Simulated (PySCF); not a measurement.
## Electronic structure of C8H14O6Si (SiEt(OAc)3) in real space

```
atom    x (Å)    y (Å)    z (Å)
  Si   0.0533   0.0287   0.3652
   C  -0.0358  -0.1796   2.1922
   C   0.8523  -1.2964   2.7364
   H  -1.0988  -0.3622   2.4229
   H   0.2281   0.7934   2.6367
   H   0.7412  -1.3956   3.8267
   H   0.5989  -2.2682   2.2862
   H   1.9170  -1.1035   2.5323
   O   1.6187   0.2233  -0.2478
   C   2.3917   1.2501   0.1488
   C   3.6999   1.2874  -0.5764
   O   2.0369   2.0301   0.9936
   H   4.3079   2.1218  -0.2108
   H   3.5137   1.3944  -1.6551
   H   4.2293   0.3340  -0.4344
   O  -0.7930   1.3547  -0.2407
   C  -2.1358   1.3254  -0.2920
   C  -2.7002   2.4504  -1.0954
   O  -2.7704   0.4545   0.2475
   H  -3.7900   2.4811  -0.9900
   H  -2.4295   2.2795  -2.1487
   H  -2.2464   3.4030  -0.7894
   O  -0.4412  -1.4184  -0.3361
   C  -0.9239  -1.5809  -1.5841
   C  -1.4022  -2.9806  -1.8139
   O  -0.9667  -0.6891  -2.3871
   H  -1.7051  -3.1065  -2.8589
   H  -2.2569  -3.1751  -1.1485
   H  -0.6129  -3.6979  -1.5487
```

Geometry: PBE0-D3(BJ)/def2-SVP.

These are results of PySCF 2.14.0, PBE0/pcSseg-1, SCF density, gas phase, non-relativistic, not measurements.

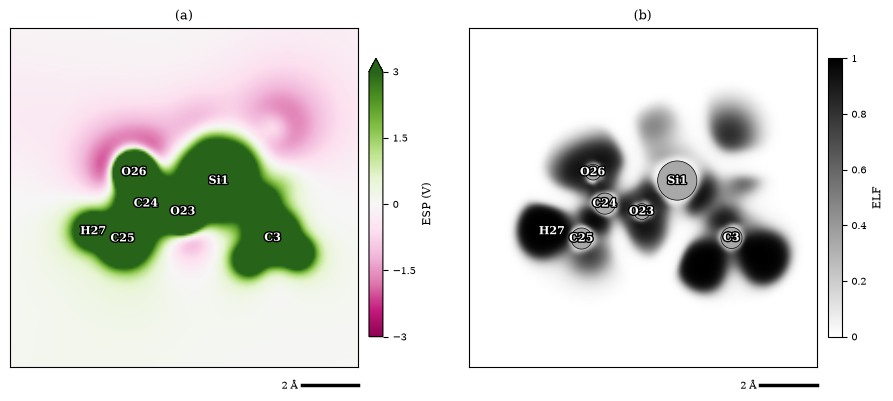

Figure 1. (a) electrostatic potential; (b) ELF on the plane of atoms O23, C24 and O26. Grey discs cover the atomic cores in the ELF map.

Q: Describe what can be read from this map.

A: Atoms in the plane: Si, C, O and H.
C–O (1.20 Å): the ELF peaks at about 0.85 between the atoms; a short, multiple covalent bond.
C–C (1.50 Å): the ELF peaks at about 0.95 between the atoms: localised, covalent bonding.
Si–O (1.68 Å): the ELF peaks at about 0.90 between the atoms, as expected for a shared but strongly polarised pair.
C–H (1.10 Å): the ELF climbs to about 1 towards the hydrogen, as it does in any bond to H: an ordinary covalent bond to hydrogen.
C–O (1.35 Å): the ELF peaks at about 0.85 between the atoms, as expected for a shared but strongly polarised pair.
The ELF also peaks beside O23 and O26, away from the bonds: lone-pair regions.
In this plane, outside the dense part of the molecule, the potential is most negative (−2.0 V) near O26.

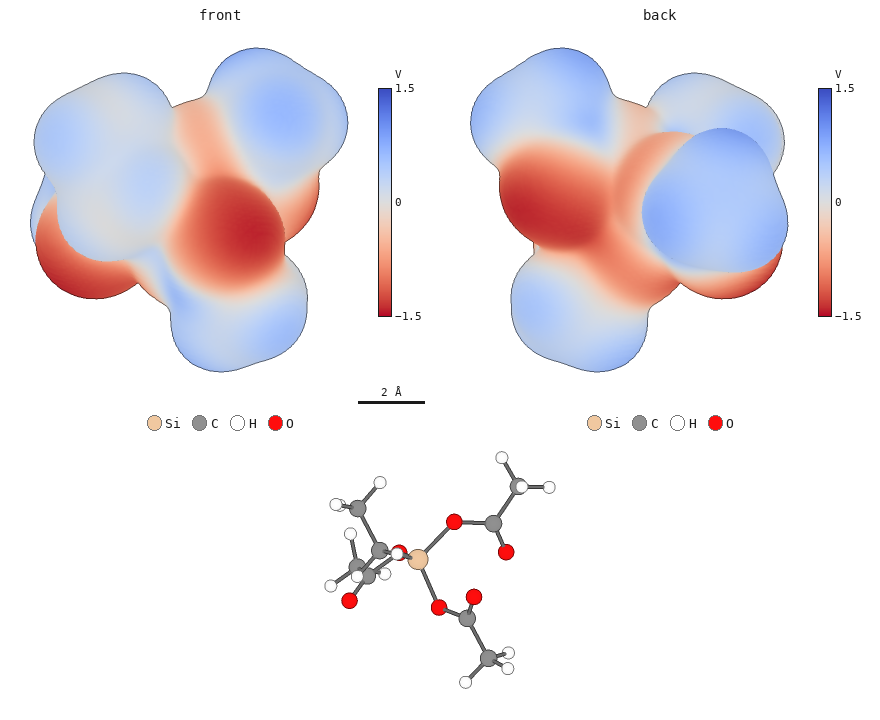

Figure 2. The electrostatic potential painted on the density surface at 0.001 e/bohr³, seen from the front and from behind; red is negative and blue positive. The bare structure is drawn below in the same view.

Q: Where is the surface potential most negative and most positive?

A: The most negative region (about −1.4 V) lies over O12, O19 and O26, the most positive (about +0.8 V) over C10, H15 and H29.

Q: What dipole moment does the calculation give?

A: Its dipole moment is 1.85 D.

Run time: the PBE0/pcSseg-1 NMR shielding run behind this (29 atoms in its input) took 91 s (wall time) on 2 threads of Intel Xeon at 2.6 GHz, with a peak memory of 2.6 GiB. The host was shared with other jobs, which can slow a run.
